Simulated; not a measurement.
# Bands of 2H-WTe₂ monolayer along high-symmetry lines in an electric field

2H-WTe₂ monolayer, a = 3.510 Å in the plane. Calculated with the PBE functional (a plane-wave cutoff of 420 eV and 18 × 18 × 1 k-points). The field stands at right angles to the layer. Each panel has its zero at its own valence-band top.

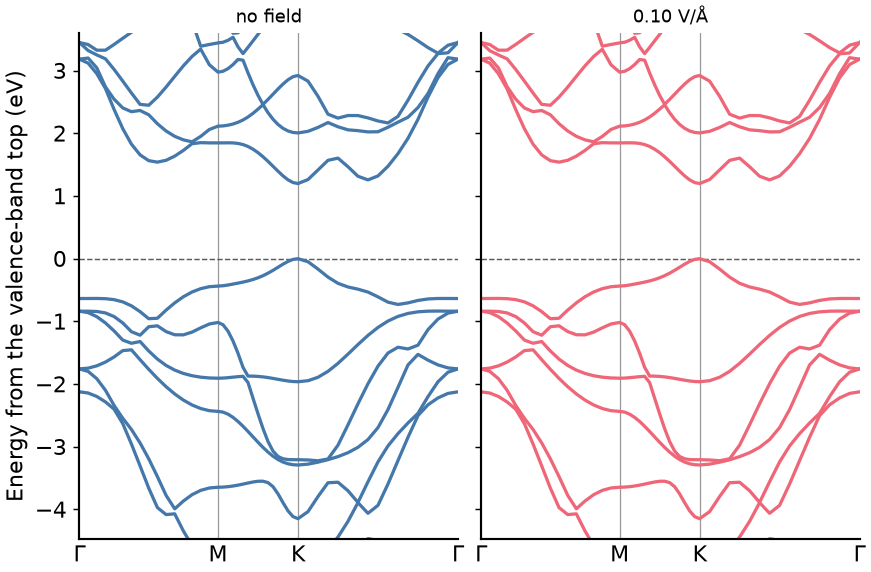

```
   field  gap on the path (eV)  smallest vertical gap (eV)  valence top  conduction bottom
no field                  1.20                        1.20            K                  K
0.10 V/Å                  1.20                        1.20            K                  K
```

The gap on this path changes by less than 0.01 eV. PBE as a rule gives too small a gap, so the measured one is probably larger. Spin–orbit coupling is left out.

Wall times of the underlying runs (PBE-D3(BJ), Te2W, 3 atoms, k-mesh 18×18×1, cutoff 420 eV), all on 2 threads of Intel Xeon 6975P-C (Granite Rapids), shared host:

| run | wall time |
| --- | --- |
| SCF, bands and DOS | 11 s |
| SCF and bands | 11 s |
